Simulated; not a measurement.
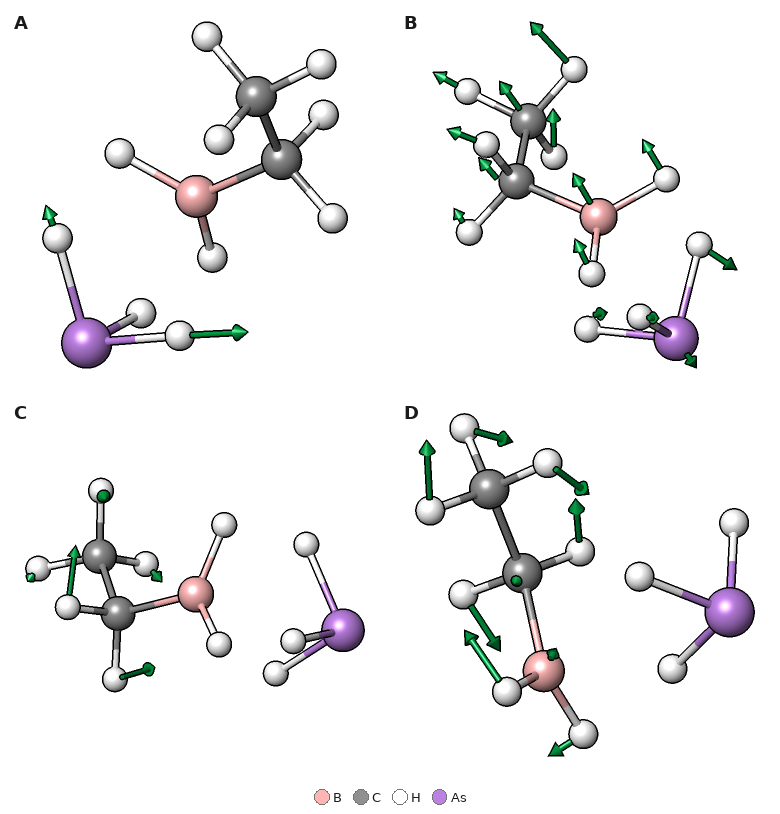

4 normal modes of one molecule or complex, as arrows. Harmonic vibrations computed with RKS PBE0-D4/def2-TZVP at a stationary point of the same level.

Question: Match the panels to the wavenumbers 62 cm⁻¹, 866 cm⁻¹, 1414 cm⁻¹, 2228 cm⁻¹.

Answer: A: 2228 cm⁻¹, As–H stretching
B: 62 cm⁻¹
C: 1414 cm⁻¹, H–C–H bending
D: 866 cm⁻¹, C–C–H bending

A run of the PBE0-D4/def2-TZVP vibrational analysis behind this (14 atoms in its input) took 90 s of wall time on 8 threads of Intel Xeon 6975P-C. The host was shared, so the time is rough. The program was a development build.
